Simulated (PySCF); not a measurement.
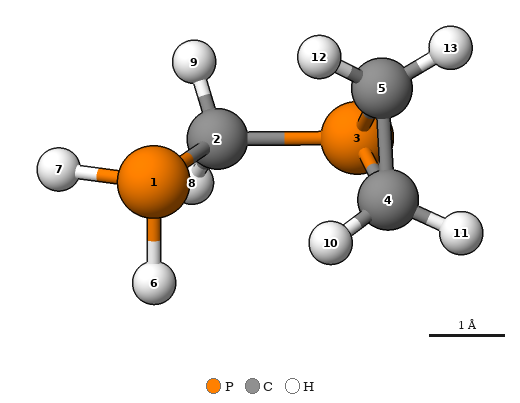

Figure 1. The input geometry (ball-and-stick view, seen at a tilt; atoms are numbered from 1 in the order of the input).

## C₃H₈P₂: spin–spin coupling calculation

- system: C₃H₈P₂, SMILES PCP1CC1
- method: BHandHLYP/6-311G** indirect spin-spin coupling, non-relativistic, gas phase (PySCF 2.14.0)

The run did not end well. The geometry comes from this level: GFN2-xTB.

### The input
```
{"job": {"kind": "j", "xc": "BHandHLYP", "basis": "6-311G**", "scf": {"max_cycle": 5}}, "charge": 0, "multiplicity": 1}
P      1.437745     0.595974    -0.955508
C      1.154490    -0.165470     0.722560
P     -0.568429    -0.786062     1.141849
C     -1.446601    -0.603961    -0.466303
C     -1.572779     0.585967     0.443049
H      1.706476    -0.602652    -1.617579
H      2.794436     0.823654    -0.722391
H      1.854265    -0.992417     0.876750
H      1.389471     0.604695     1.467270
H     -0.849626    -0.493523    -1.364587
H     -2.323501    -1.223951    -0.600896
H     -1.042440     1.488102     0.162399
H     -2.537895     0.770128     0.895658
```

The first line tells a small driver script what to run in PySCF; the rest is the geometry in Å.

Machine: 1 CPU thread, shared host.

Launch command:
```bash
OMP_NUM_THREADS=1 python <driver script> task.json out
```

### What the program printed
```
final grid: 100456 points
cycle   1  E = -801.7321161081  dE =  5.491e-01  |g| = 2.754e-01  |ddm| = 2.816e+00
cycle   2  E = -801.7460232460  dE = -1.391e-02  |g| = 1.647e-01  |ddm| = 3.914e-01
cycle   3  E = -801.7518975258  dE = -5.874e-03  |g| = 6.247e-02  |ddm| = 1.746e-01
cycle   4  E = -801.7529364952  dE = -1.039e-03  |g| = 8.901e-03  |ddm| = 6.756e-02
cycle   5  E = -801.7529574090  dE = -2.091e-05  |g| = 4.331e-03  |ddm| = 1.587e-02
SCF not converged, last energy = -801.7529574090
```

### What the run reported

```tsv
quantity	value
outcome	not converged
total energy	−801.752957 hartree
HOMO	−8.00 eV
LUMO	1.17 eV
dipole moment	0.61 D
wall time	12 s
peak memory	0.62 GiB
```

### Diagnosis

Some settings of this run were drawn to be unusual or wrong. The run did not converge. At least one of its steps failed, so the values that rest on that step are not results.
